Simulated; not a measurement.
# From PBE to G0W0: GaN (honeycomb multilayer)

Wanted: the gap of GaN (honeycomb multilayer) with a many-body correction, and the time that it takes.

Main program and level: unnamed code; PBE, then G0W0 on it, plane waves, PAW.

## (1) Set-up

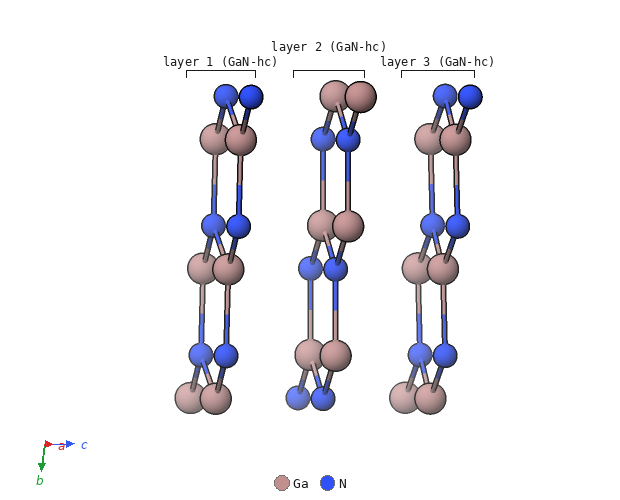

The cell as given, from the side, with the c axis across the page (gallium pink, nitrogen blue). 2×3×1 cells are drawn.

The cell holds 6 atoms: 3 Ga and 3 N. Its edges and angles: a = 3.278 Å, b = 3.278 Å, c = 32.900 Å, α = 90.0°, β = 90.0°, γ = 120.0°. Regions: layer 1 (GaN-hc), 2 atoms (1 Ga and 1 N); layer 2 (GaN-hc), 2 atoms (1 Ga and 1 N); layer 3 (GaN-hc), 2 atoms (1 Ga and 1 N). Vacuum lies along c.

The structure was relaxed with PBE-D3(BJ). The runs that relaxed it are not among those shown. The Coulomb interaction is cut off across the vacuum.

## (2) The PBE band structure

Levels along a band path and on the mesh show where this functional puts the band edges.

This step: DFT, PBE, plane waves, PAW; PAW set soft_1.

input.yaml

```yaml
crystal:
  lattice:
    - [3.2778388003, 0.0, 0.0]
    - [-1.6389194002, 2.8386916706, 0.0]
    - [0.0, 0.0, 32.9]
  atoms:
    - { symbol: Ga, position: [0.3333333333, 0.6666666667, 0.4276358944] }
    - { symbol: "N", position: [0.6666666667, 0.3333333333, 0.4261069584] }
    - { symbol: Ga, position: [0.6666666667, 0.3333333333, 0.5] }
    - { symbol: "N", position: [0.3333333333, 0.6666666667, 0.5] }
    - { symbol: Ga, position: [0.3333333333, 0.6666666667, 0.5723641056] }
    - { symbol: "N", position: [0.6666666667, 0.3333333333, 0.5738930416] }
  periodic: [true, true, false]
kpoints:
  mp_grid: { grid: [6, 6, 1] }
  band_path:
    path:
      - [0, 0, 0]
      - [0.5, 0, 0]
      - [0.3333333333333, 0.3333333333333, 0]
      - [0, 0, 0]
    npoints: 10
hamiltonian:
  xc: pbe
  pseudopotentials: { kind: paw, paw: { folder: soft_1 } }
scf:
  occupations: { method: fermi_dirac, width: 0.02 }
  n_extra_bands: 6
output:
  eigenvalues: true
  write_density: true
  write_potential: true
  elf: true
  volumetric_format: npy
```

Command:

```console
$ dft run input.yaml --threads 4 --pin off --max-ram 17510MiB --backend cpu --events-out ev --progress --plain --runs-dir out
```

Numbers of over 12 decimals in the logs are rounded to 6 here.

Log:

```text
scf.n_extra_bands = 6 over 27 filled bands (N_el = 54.0): the run solves 33 bands
Engine: dft, aarch64-unknown-linux-gnu
Pseudopotentials: kind: paw
Pseudopotential: Ga, paw, valence charge 13, recommended cutoff 420 eV (normal), soft_1/Ga.paw
Pseudopotential: N, paw, valence charge 5, recommended cutoff 420 eV (normal), soft_1/N.paw
Functional definition: PBE
  parameter kappa = 0.804
  parameter beta = 0.066725
  exchange = pbe_x(kappa = kappa, mu = beta*pi^2/3)
  correlation = pbe_c(beta = beta)
Crystal: 6 atoms, lattice volume = 306.127 Å³
Basis set: ecut = 420 eV, 6085 PW (Γ)
Bands: 33, of which v1, the nominal top of the filled ones, is band 27 counted from 1 (26 counted from 0)
Symmetry: 12 space group operations
Space group: P-6m2 (ITA 187), of the structure as read, at distance tolerance 6.7e-5 Å
k-points: 7 of 36 (time reversal used)
Non-local potential: Ga, projectors of the file, l = 0: 2, l = 1: 2, l = 2: 3, l = 3: 1
Non-local potential: N, projectors of the file, l = 0: 2, l = 1: 2, l = 2: 1
PAW form: soft (Blöchl's): semilocal exchange-correlation on the pseudo side does not see the compensation charge
PAW one-centre angular grid: Ga, 590 points (default); XC on 64 Gauss nodes
PAW one-centre angular grid: N, 110 points (default); XC on 64 Gauss nodes
Initial density: superposition of atomic densities (neutral atoms: chi_scale 0, normalization atom)
Initial wavefunctions: pseudopotential atomic-orbital guess
Functional: x = pbe(κ = 0.804, μ = 0.219515), c = pbe(β = 0.066725)
SCF iter   1: F=—  HF=-12508.826839 eV  |F-HF|=—  |Δ(HF+E_count)|=         —  Δρ=8.07e-2  dr2=2.39e1  ethr=3.10e-3  ⟨swp⟩=11.9  Hψ=1488  notcnv=0
preconditioner: auto → Resta (q_TF=auto, 2.043 Å⁻¹)  ε∞=2.0  [insulator: Δε(μ)=3.663 eV  Ē_g=15.588 eV  σ=0.020 eV  W_gap=1.00  n_scr=20 (ndim 8)  ℏωp=15.6 eV  f_vac=0.725  D(μ)=0.00/eV (n_scr^D=0)  ε∞_Penn≈2.0  vacuum switching on, ρ_ref=1.8e-2 e/Å³]
SCF iter   2: F=—  HF=-12502.537295 eV  |F-HF|=—  |Δ(HF+E_count)|=    6.29e0  Δρ=3.53e-2  dr2=1.96e0  ethr=3.10e-3  ⟨swp⟩=4.4  Hψ=646  notcnv=0  defer=9
SCF iter   3: F=—  HF=-12502.097224 eV  |F-HF|=—  |Δ(HF+E_count)|=   4.40e-1  Δρ=1.30e-2  dr2=2.77e-1  ethr=3.10e-3  ⟨swp⟩=4.0  Hψ=593  notcnv=0  defer=9
SCF iter   4: F=—  HF=-12502.121436 eV  |F-HF|=—  |Δ(HF+E_count)|=   2.42e-2  Δρ=5.79e-3  dr2=7.19e-2  ethr=5.13e-4  ⟨swp⟩=4.1  Hψ=597  notcnv=0  defer=9
SCF iter   5: F=—  HF=-12502.087056 eV  |F-HF|=—  |Δ(HF+E_count)|=   3.44e-2  Δρ=1.01e-3  dr2=3.81e-3  ethr=1.33e-4  ⟨swp⟩=3.1  Hψ=526  notcnv=0  defer=9
SCF iter   6: F=—  HF=-12502.086238 eV  |F-HF|=—  |Δ(HF+E_count)|=   8.18e-4  Δρ=5.11e-4  dr2=5.92e-4  ethr=7.06e-6  ⟨swp⟩=3.0  Hψ=570  notcnv=0  defer=9
SCF iter   7: F=—  HF=-12502.086421 eV  |F-HF|=—  |Δ(HF+E_count)|=   1.83e-4  Δρ=1.31e-4  dr2=1.10e-4  ethr=1.10e-6  ⟨swp⟩=2.9  Hψ=458  notcnv=0  defer=9
SCF iter   8: F=—  HF=-12502.086446 eV  |F-HF|=—  |Δ(HF+E_count)|=   2.55e-5  Δρ=8.03e-5  dr2=1.97e-5  ethr=2.04e-7  ⟨swp⟩=3.3  Hψ=511  notcnv=0  defer=9
SCF iter   9: F=—  HF=-12502.086378 eV  |F-HF|=—  |Δ(HF+E_count)|=   6.82e-5  Δρ=2.37e-5  dr2=1.99e-6  ethr=3.65e-8  ⟨swp⟩=3.1  Hψ=496  notcnv=0  defer=9
SCF iter  10: F=—  HF=-12502.086378 eV  |F-HF|=—  |Δ(HF+E_count)|=   4.04e-7  Δρ=8.65e-6  dr2=2.01e-7  ethr=3.69e-9  ⟨swp⟩=2.7  Hψ=478  notcnv=0  defer=9
SCF iter  11: F=-12502.086378 eV  HF=-12502.086378 eV  |F-HF|=4.75e-9  |Δ(HF+E_count)|=   1.56e-7  Δρ=1.96e-6  dr2=1.11e-8  ethr=1.85e-10  ⟨swp⟩=17.3  Hψ=1366  notcnv=0
SCF 1 converged in 11 iterations: F = -12502.086378 eV  dr2 = 1.11e-8
  greatest PAW one-centre occupation: 0.996 electrons in one spin orbital (limit 2), on the Ga atom at site 2 (counted from 0), in its partial waves of l = 2
NSCF: frozen V_eff on 31 k-points
WARN: The output density's exchange-correlation potential varies sharply where the density is thin. Do not read a vacuum level from v_tot or v_xc, or from such a field of the output density. On a cell that repeats whose density bears no net charge and no dipole along the vacuum's axis use v_es (v_loc + v_h of the components); under efield.dipole_correction with no amplitude use v_es + v_field, which holds any externa [...]
SCF converged after 11 iterations
Free energy (F): -12502.086378 eV
Harris-Foulkes:  -12502.086378 eV  (|F-HF|=4.75e-9)
Internal energy: -12502.086378 eV  (E = F + TS)
E sigma→0 (E₀):  -12502.086378 eV
Fermi energy:    -4.288025 eV
--- Per-component energies (eV) ---
  E_band       = -823.812777
  E_kinetic    = 719.214682
  E_local      = -172409.580701  (includes V_loc(G=0)·N_el)
  E_nonlocal   = -164.985674
  E_hartree    = 86363.587921
  E_xc         = -365.353916
  E_vxc        = -390.501017  (∫ρ·V_xc dr)
  E_paw        = -6372.046652  (= ΣΔE_a)
  E_vpaw       = -1305.142209  (= ΣTr[D̂ρ^β])
  E_aug_tail   = 0.002067  (compensation charges beyond the density's cutoff)
  E_ewald      = 79727.075894
  E_smearing   = -0.000000  (= −TS)
  E_closure    = -0.000000  (closes the sum)
  Σ components = -12502.086378   (vs F -12502.086378, Δ=0.00e0)
--- Band table (eV; the first three rows and the last of 7) ---
  k-point 0: bands = [... 23 lower, -5.9258, -5.9258, -5.6830, -5.6830, -3.3497, -2.0817, -1.8739 (-1.8739°), -0.3785 (-0.3866°), ... 2 higher]
  k-point 1: bands = [... 23 lower, -6.8019, -6.4008, -6.0645, -5.3360, -1.9416, -1.4191 (-1.4191°), -0.6801 (-0.6801°), 0.0790 (0.0742°), ... 2 higher]
  k-point 2: bands = [... 23 lower, -7.2204, -6.7776, -6.2454, -5.4157, -0.9350, -0.7084, -0.4763, 0.7150 (0.7150°), ... 2 higher]
  k-point 6: bands = [... 23 lower, -8.8638, -6.6031, -6.4638, -5.3248, 0.1149, 0.8729, 1.9863, 2.0098, ... 2 higher]
  ° read free of the cell's end (the report's vacuum.weakly_bound_levels)
```

Wall time 5.2 s (4 threads of Arm Neoverse V2, shared host); peak memory 0.61 GiB.

Reading the cycles: dr2 is the Hartree energy of the density residual (eV), the measure of convergence; HF is the Harris–Foulkes estimate of the energy, which meets the free energy F at convergence.

This step gave:

```
filled bands                    : 27
gap                             : 1.898 eV
valence top at                  : k = (0.133, 0.133, 0.000)
conduction bottom at            : Γ
least direct gap                : 2.333 eV
cell height                     : 32.9 Å
thickness between outer atoms   : 4.862 Å
ionisation potential (top face) : 5.248 eV
electron affinity (top face)    : 3.350 eV
```

Over mesh and path the gap is 1.898 eV, from k = (0.133, 0.133, 0.000) to k = Γ. The least direct gap found is 2.333 eV, at k = Γ. On the 6×6×1 mesh alone the same run gives 1.913 eV, so that mesh misses an edge of PBE: 1.913 − 1.898 = +0.015 eV. The program's warnings for this run: xc potential rough in thin density.

Electronic bands along the path, in eV, zero at the top of the highest nominally filled band:

| point | band 24 | band 25 | band 26 | band 27 | band 28 | band 29 | band 30 | band 31 |
| --- | --- | --- | --- | --- | --- | --- | --- | --- |
| Γ | -0.68 | -0.68 | -0.44 | -0.44 | 1.90 | 3.17 | 3.37 | 4.87 |
| M | -2.34 | -1.86 | -0.64 | -0.53 | 4.24 | 4.27 | 5.16 | 5.60 |
| K | -3.62 | -1.36 | -1.22 | -0.08 | 5.36 | 6.12 | 7.23 | 7.26 |
| Γ | -0.68 | -0.68 | -0.44 | -0.44 | 1.90 | 3.17 | 3.37 | 4.87 |

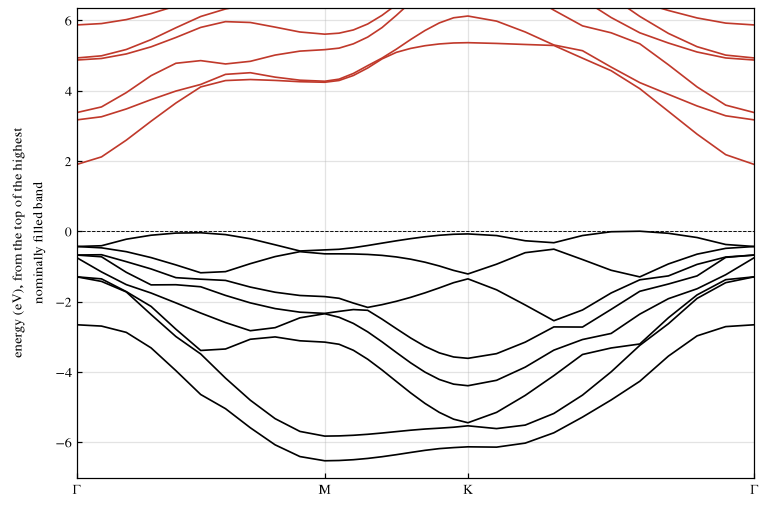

Electronic bands along the path; lines of filled and empty bands in two colours.

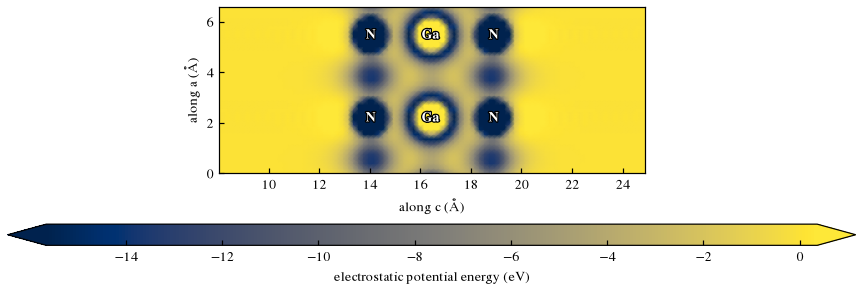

Electrostatic potential energy in the ca plane at fractional y = 0.333, with atoms of N and Ga within 0.2 Å of it. With pseudopotentials it is smooth inside the atoms' cores, unlike the true potential. The far vacuum is left out of the map.

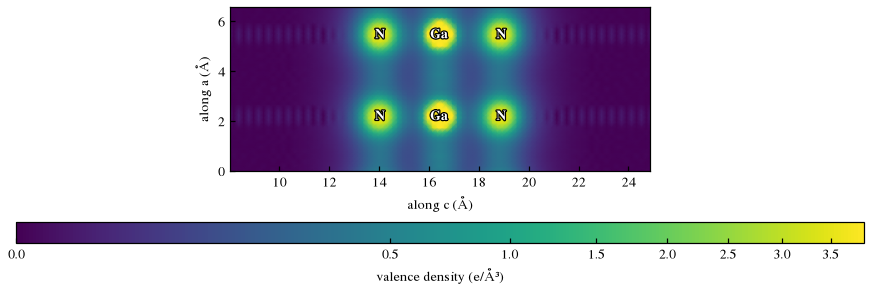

Valence density in the ca plane at fractional y = 0.333, with atoms of N and Ga within 0.2 Å of it. It is the smooth field of the valence electrons, not physical close to the nuclei. The colour scale is stretched toward low values. The far vacuum is left out of the map.

## (3) G0W0 on the 6×6×1 mesh

G0W0 replaces the xc potential by a self-energy built once from the orbitals of the start. Levels are corrected in the window of bands that the input names, at points of the mesh.

This step: G0W0 on PBE, plane waves, PAW; PAW set soft_1.

input.yaml, the sections that differ from step 2:

```yaml
kpoints:
  mp_grid: { grid: [6, 6, 1] }
scf:
  occupations: { method: fixed }
  convergence: { dr2_threshold: 1.0e-10 }
gw:
  n_empty_bands: 364
  ecut_chi: 65.0
  qp_bands: [v2, c2]
  qp_kpoints: band_edges
  screening: { model: contour_deformation }
# crystal, hamiltonian: as in step 2
# output: removed
```

Log:

```text
[...]
Crystal: 6 atoms, lattice volume = 306.127 Å³
Basis set: ecut = 420 eV, 6085 PW (Γ)
Bands: 33, of which v1, the nominal top of the filled ones, is band 27 counted from 1 (26 counted from 0)
Symmetry: 12 space group operations
[...]
k-points: 7 of 36 (time reversal used)
[...]
SCF iter   1: F=—  HF=-12508.825931 eV  |F-HF|=—  |Δ(HF+E_count)|=         —  Δρ=8.08e-2  dr2=2.40e1  ethr=3.10e-3  ⟨swp⟩=6.9  Hψ=1184  notcnv=0  defer=22
[...]
SCF iter  14: F=-12502.086378 eV  HF=-12502.086378 eV  |F-HF|=2.78e-10  |Δ(HF+E_count)|=  4.38e-10  Δρ=1.42e-7  dr2=6.24e-11  ethr=1.00e-12  ⟨swp⟩=3.1  Hψ=626  notcnv=0
SCF 1 converged in 14 iterations: F = -12502.086378 eV  dr2 = 6.24e-11
[...]
NSCF: frozen V_eff on 7 k-points
G₀W₀ screening: q 1/7
[... further progress lines ...]
SCF converged after 14 iterations
Free energy (F): -12502.086378 eV
[...]
Internal energy: -12502.086378 eV  (E = F + TS)
E sigma→0 (E₀):  -12502.086378 eV
Fermi energy:    -5.262918 eV
[...]
--- Band table (eV; the first three rows and the last of 7) ---
  k-point 0: bands = [... 23 lower, -5.9257, -5.9257, -5.6830, -5.6830, -3.3497, -2.0816, -1.8739 (-1.8739°), -0.3785 (-0.3866°), ... 2 higher]
  k-point 1: bands = [... 23 lower, -6.8019, -6.4007, -6.0645, -5.3360, -1.9415, -1.4191 (-1.4190°), -0.6801 (-0.6801°), 0.0790 (0.0742°), ... 2 higher]
  k-point 2: bands = [... 23 lower, -7.2203, -6.7776, -6.2454, -5.4157, -0.9350, -0.7084, -0.4763, 0.7150 (0.7150°), ... 2 higher]
  k-point 6: bands = [... 23 lower, -8.8637, -6.6030, -6.4637, -5.3247, 0.1149, 0.8730, 1.9863, 2.0098, ... 2 higher]
  ° read free of the cell's end (the report's vacuum.weakly_bound_levels)
--- G₀W₀: contour deformation, 6 samples at zero and on the imaginary axis and 2 off it, 36 q-points, 364 empty bands' worth ---
  eigenvalues of the whole cell's RPA ε∞ on this k-mesh (on a slab, of 1 + 4πα/V) = 1.1976, 2.3459, 2.3459; static W/v taken at q = 0 is 0.584884
  gw.qp_kpoints: band_edges: 7 of 7 stored k-points solved, in 1 pass; an edge of the gap read off the rows below is read off those points alone
    ik  band        ε_KS         Σx   Σc(E_QP)       V_xc       Z   E_QP_lin       E_QP  E_QP is
     0    26     -5.6830   -24.1107     3.1352   -20.4250  0.7627    -6.2393    -6.2335  root
     0    27     -5.6830   -24.1107     3.1352   -20.4250  0.7627    -6.2393    -6.2335  root
     0    28     -3.3497   -10.5301    -3.0489   -14.4766  0.8030    -2.4376    -2.4522  root
     0    29     -2.0816   -10.8037    -2.8599   -14.7874  0.7864    -0.9298    -0.9578  root
     1    26     -6.0645   -23.5299     3.2058   -19.7584  0.7606    -6.6365    -6.6301  root
     1    27     -5.3360   -21.1758     3.0975   -17.6101  0.7549    -5.8086    -5.8042  root
     1    28     -1.9415   -10.3457    -3.0367   -14.3647  0.7955    -0.9392    -0.9592  root
     1    29     -1.4191    -8.7027    -2.9870   -12.6765  0.7978    -0.4075    -0.4322  root
     2    26     -6.2454   -20.5653     3.3078   -16.5686  0.7457    -6.9463    -6.9341  root
     2    27     -5.4157   -21.5761     3.2666   -17.8152  0.7509    -5.9151    -5.9099  root
     2    28     -0.9350    -7.7320    -3.5106   -12.1069  0.7999    -0.0537    -0.0707  root
     2    29     -0.7084    -9.1127    -3.7683   -13.9087  0.7943     0.3441     0.3193  root
     3    26     -5.8912   -21.3586     3.3415   -17.4124  0.7479    -6.5043    -6.4958  root
     3    27     -5.7791   -21.2126     3.2775   -17.3179  0.7475    -6.4051    -6.3964  root
     3    28     -1.0109    -8.2005    -3.6764   -12.7045  0.8018    -0.1691    -0.1834  root
     3    29     -0.9816    -8.9507    -3.7151   -13.5679  0.8017    -0.0629    -0.0797  root
     4    26     -6.3587   -20.4890     3.3141   -16.4783  0.7462    -7.0683    -7.0553  root
     4    27     -5.2629   -21.6554     3.2322   -17.9687  0.7520    -5.7216    -5.7174  root
     4    28     -0.6821    -6.8960    -3.2203   -10.9668  0.7999     0.1834     0.1683  root
     4    29     -0.5793    -8.3280    -3.2754   -12.5903  0.7926     0.4332     0.4076  root
     5    26     -5.7493   -21.5510     3.3260   -17.6703  0.7487    -6.3109    -6.3041  root
     5    27     -5.6516   -21.3485     3.2829   -17.4765  0.7484    -6.2484    -6.2406  root
     5    28     -0.1055    -7.0599    -3.6490   -11.5349  0.7950     0.7368     0.7205  root
     5    29     -0.1011    -7.5971    -3.6890   -12.1692  0.7925     0.8016     0.7820  root
     6    26     -6.4637   -20.8003     3.5022   -16.5971  0.7363    -7.1800    -7.1648  root
     6    27     -5.3247   -21.8515     3.2943   -18.0299  0.7487    -5.8579    -5.8520  root
     6    28      0.1149    -6.4006    -3.8576   -11.0637  0.7956     0.9361     0.9203  root
     6    29      0.8730    -7.5584    -3.9542   -12.5251  0.7687     1.9158     1.8855  root
```

The job ended after 2.4 min (4 threads; peak memory 3.4 GiB; 9 min of CPU time).

This step gave:

| Property | Result |
| --- | --- |
| bands summed | 391 |
| plane waves in the screening matrix | 367 |
| q-points in the mesh | 36 |
| G0W0 gap over the corrected points | 3.265 eV |
| k of the valence top | 0.1667, 0.1667, 0 |
| k of the conduction bottom | 0, 0, 0 |
| starting gap on the mesh | 1.913 eV |
| Z at the valence top | 0.7520 |
| Z at the conduction bottom | 0.8030 |
| least direct G0W0 gap over the corrected points | 3.781 eV |

Over all 7 irreducible mesh points the G0W0 gap is 3.265 eV, from k = (0.167, 0.167, 0.000) to k = Γ. The PBE gap of this run on the mesh is 1.913 eV. The two states that bound the G0W0 gap lie that far apart at the start, so the correction of the gap is 3.265 − 1.913 = +1.352 eV.

Labels follow the order of the start: v1 is the top filled band, c1 the lowest empty one; levels that stay degenerate share a row, the window can cut a multiplet, doubted levels are not marked in this list, bands outside the window were not corrected, and the list may be a part of the corrected levels. The levels before and after the correction (eV, zero at the valence-band top of each column):

|  | conduction bottom | valence top |
| --- | --- | --- |
| Kohn-Sham | 1.91 | 0.00 |
| G0W0 | 3.27 | 0.00 |

|  | level | occupation | energy (eV) |
| --- | --- | --- | --- |
| Kohn-Sham | Γ v2-v1 | 2 | -0.420 |
| Kohn-Sham | Γ c1 | 0 | 1.913 |
| Kohn-Sham | Γ c2 | 0 | 3.181 |
| Kohn-Sham | (0.167 0.167 0) v2 | 2 | -1.096 |
| Kohn-Sham | (0.167 0.167 0) v1 | 2 | 0.000 |
| Kohn-Sham | (0.167 0.167 0) c1 | 0 | 4.581 |
| Kohn-Sham | (0.167 0.167 0) c2 | 0 | 4.684 |
| G0W0 | Γ v2-v1 | 2 | -0.516 |
| G0W0 | Γ c1 | 0 | 3.265 |
| G0W0 | Γ c2 | 0 | 4.760 |
| G0W0 | (0.167 0.167 0) v2 | 2 | -1.338 |
| G0W0 | (0.167 0.167 0) v1 | 2 | 0.000 |
| G0W0 | (0.167 0.167 0) c1 | 0 | 5.886 |
| G0W0 | (0.167 0.167 0) c2 | 0 | 6.125 |

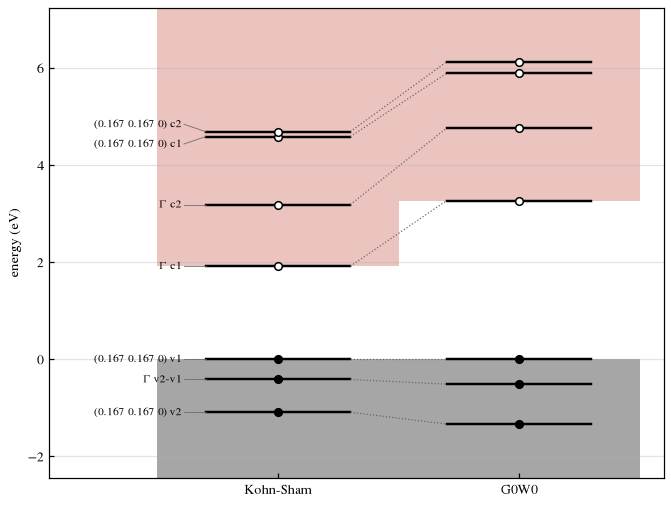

Levels before and after the correction. Shaded: valence and conduction bands. Filled marks are occupied levels, open marks empty ones.

The parts of the quasiparticle energy for the two states that bound the G0W0 gap, in eV on the run's own scale (QP = start + Σx + Σc − Vxc, with Σc at the quasiparticle energy):

| edge | k | band | start | Σx | Σc | Vxc | Z | QP |
| --- | --- | --- | --- | --- | --- | --- | --- | --- |
| valence top | (0.167, 0.167, 0.000) | 27 | −5.263 | −21.655 | 3.232 | −17.969 | 0.752 | −5.717 |
| conduction bottom | Γ | 28 | −3.350 | −10.530 | −3.049 | −14.477 | 0.803 | −2.452 |

(Continued in part 2 of 2.)

[Paths, hosts, dates, memory and timing lines, banners, echoed tables and standing remarks are left out of the program output.]

[Logs are printed without paths, hosts, clocks, repeated set-up lines and the standing remarks that a program may print on its own settings, such as how far it seeks lower states.]

[Runs of the session that timed out or met a known fault of the program may be left out.]

[Cells called generated may have been cut or substituted from an entry of the Crystallography Open Database or the Materials Project.]

[Hosts, paths, dates, database ids (printed as entryN), source tags and the programs' standing remarks are cut or masked in the printed files.]
